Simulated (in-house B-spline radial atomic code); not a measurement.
The Pu¹⁰⁺ ion; electrons: [Xe] 4f14 5d10 5f2 6s2 6p2 (high spin). Theory: scalar-relativistic (spin-free one-electron X2C) HSE06, spin-polarised, spherical density, exact exchange averaged over the configuration, Fermi nucleus, basis-set limit (computed with an in-house B-spline radial code). Radial functions and radii carry no picture-change correction.

Wanted: the number of electrons inside radius r (solid) and the radial density 4πr²ρ (dashed).

The count levels off at 84 electrons. Half of them lie within 0.299 bohr, 90 % within 0.962 bohr and 99 % within 1.76 bohr. The radial density has minima at 0.016, 0.072 and 0.20 bohr, where the count stands at 2.0, 10.9 and 30.2; these part the shells that the density resolves.

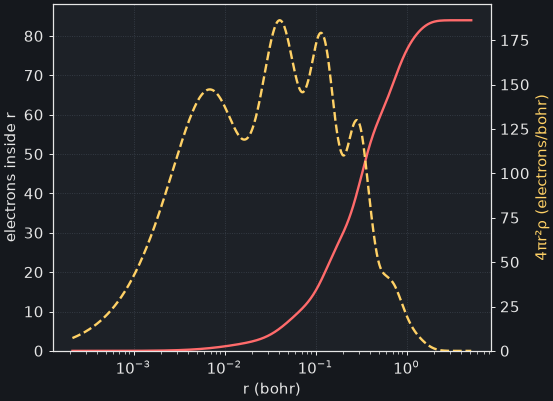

Run time: the calculation behind this needed 3.5 s on one thread (processor not recorded).
